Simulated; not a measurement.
Single-point calculation, with input and output: CH$_{3}$FGe

The run: single-point calculation of CH$_{3}$FGe, multiplicity 3. Method and program: CAM-B3LYP/cc-pVDZ, UKS.

The geometry is that of the parent species in another charge or spin state. The geometry comes from this level: PBE0-D4/def2-TZVP.

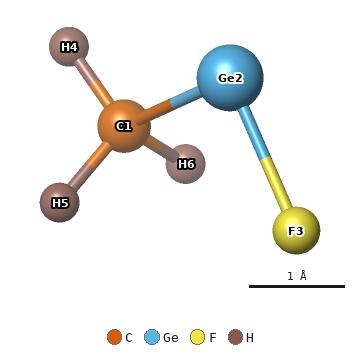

The structure (ball-and-stick view, seen at a tilt; atoms are numbered from 1 in the order of the input). Sticks mark near contacts.

### The input
```yaml
crystal:
  periodic: [false, false, false]
  atoms:
    - {symbol: C, position_ang: [-0.297300, 0.450300, -0.197800]}
    - {symbol: Ge, position_ang: [1.362700, -0.249000, 0.627600]}
    - {symbol: F, position_ang: [0.852000, -1.939400, 0.592000]}
    - {symbol: H, position_ang: [-0.282700, 1.534200, -0.326300]}
    - {symbol: H, position_ang: [-1.150400, 0.170400, 0.429400]}
    - {symbol: H, position_ang: [-0.442100, -0.030400, -1.171000]}
basis:
  gaussian:
    orbitals: cc-pVDZ
magnetization:
  spin_polarized: true
  initial_magnetization: 2
hamiltonian:
  xc: {name: CAM-B3LYP}
accuracy: high
output: {orbitals: {seedname: orbitals}}
```

Launched with:
```bash
dft run run.yaml --threads 1 --pin off --max-ram 2610MiB --events-out events.jsonl --progress --plain --runs-dir runs
```

### The program's output
```
Functional definition: CAM-B3LYP
  name "CAM-B3LYP"
  parameter alpha = 0.19
  parameter beta = 0.46
  parameter omega = 0.33/bohr
  parameter ac = 0.81
  exchange = (1 - alpha - beta)*b88_x + beta*b88_x_sr(omega) + alpha*exact_x + beta*exact_x_lr(omega)
  correlation = (1 - ac)*vwn5_c + ac*lyp_c
1547 factors; integrals over basis functions are off by at most 4.5e-9 eV
318 factors; integrals over basis functions are off by at most 2.6e-9 eV
mean field evaluation 1: about -60316.4229 eV, gradient 3.0e1 eV
mean field evaluation 2: about -60314.2868 eV, gradient 4.1e1 eV
mean field evaluation 4: about -60320.3092 eV, gradient 1.4e0 eV
mean field evaluation 8: about -60320.4062 eV, gradient 3.6e-2 eV
mean field evaluation 16: about -60320.4062 eV, gradient 1.4e-4 eV
mean field -60320.40623826 eV, -2216.7340426163 hartree, gradient 3.5e-8 eV, S^2 2.004843; 0 other end points of the search recorded, 0 dependent functions left out
reference -60320.40625404 eV, -2216.7340431960 hartree; 26, 24 occupied and 44, 46 virtual orbitals, 1547 factors
Total energy: -60320.40625404 eV, -2216.7340431960 hartree
```

### Results in brief

- outcome: converged
- total energy: −2216.734043 hartree
- basis functions: 70
- ⟨S²⟩: 2.005
- SCF solution under orbital rotations: stable
- HOMO (either spin): −5.77 eV
- LUMO (either spin): −3.41 eV
- hardware: 1 thread of Arm Neoverse V2, 24 GiB of memory available, shared host
- wall time: 11 s
- peak memory: 0.34 GiB
